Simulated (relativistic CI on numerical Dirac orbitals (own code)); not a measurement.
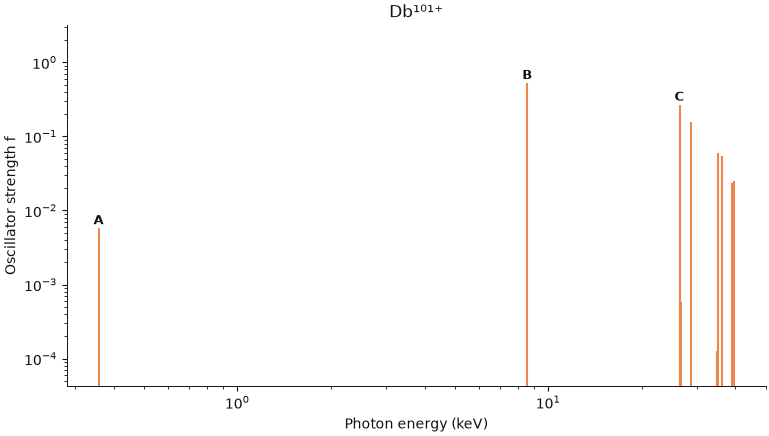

**Figure 1.** Absorption lines from the lowest level (oscillator strengths f) for Db¹⁰¹⁺. A: 2s 2p [2s 2p₁/₂] J = 1 ← 2s² ¹S₀, 0.3576 keV, f = 0.0057; B: 2s 2p [2s 2p₃/₂] J = 1 ← 2s² ¹S₀, 8.563 keV, f = 0.52; C: 2s 3p [2s 3p₁/₂] J = 1 ← 2s² ¹S₀, 26.44 keV, f = 0.27. The strongest, B, lies in the X-ray region.

# Relativistic CI calculation for Db¹⁰¹⁺

Db¹⁰¹⁺. Computed at this level: Dirac-Coulomb-Breit CI, KLI orbitals optimised for each configuration, model QED (radiative potential, 1s self-energy scaled to tabulated hydrogen-like ionisation energies) (relativistic CI on numerical Dirac orbitals, in-house).

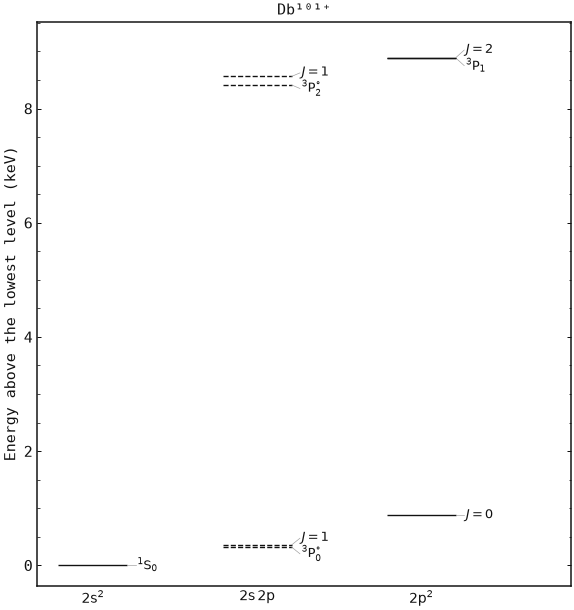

**Figure 2.** Level diagram of Db¹⁰¹⁺. The lowest level is 2s² ¹S₀. The first excited level, 2s 2p ³P°₀, lies at 0.317 keV. It is also the lowest level of opposite parity. The levels are close to jj coupling (mean leading weight 83 % in LS and 100 % in jj).

| Configuration | Level | E (keV) |
| --- | --- | --- |
| 2s² | ¹S₀ | 0 |
| 2s 2p | ³P°₀ | 0.3167 |
| 2s 2p | [2s 2p₁/₂] J = 1 | 0.3576 |
| 2p² | [(2p₁/₂)²] J = 0 | 0.8730 |
| 2s 2p | ³P°₂ | 8.411 |
| 2s 2p | [2s 2p₃/₂] J = 1 | 8.563 |
| 2p² | ³P₁ | 8.882 |
| 2p² | [2p₁/₂ 2p₃/₂] J = 2 | 8.893 |

These pictures come from the run below.

### The input
```
atom Db  Z=105  charge=101  electrons=4
nucleus A=268  rms_radius_fm=5.9599
hamiltonian dirac-coulomb  breit=on  qed=on  c_scale=1
orbitals kli  potential=per-configuration
slater_scale 1
correlation none
mixing on
configurations
  [He] 2s2
  [He] 2s 2p
  [He] 2p2
  [He] 2p 3s
  [He] 2p 3p
  [He] 2s 3s
  [He] 2s 3p
  [He] 2s 3d
  [He] 2s 4s
  [He] 2s 4p
  [He] 2s 4d
  [He] 2s 4f
  [He] 2s 5s
  [He] 2s 5p
  [He] 3s2
  [He] 2s 5d
  [He] 2s 5f
  [He] 2s 5g
  [He] 3s 3p
  [He] 3p2
end
```

The program writes its results to a structured record and prints no log; tables and figures of this report are taken from that record.

### Key numbers

- outcome: converged
- lowest level: 2s² ¹S₀
- first excited level: 2s 2p ³P°₀, 2,554,605 cm⁻¹
- ionisation energy: 45425.987 eV
- levels computed: 76
- SCF iterations: 120
- hardware: 1 CPU thread, shared host
- wall time: 0.94 s

### Remarks

To bear in mind: only a limited list of configurations is included, so lower levels can be missing; only lines among the lowest 66 of 76 levels are drawn.
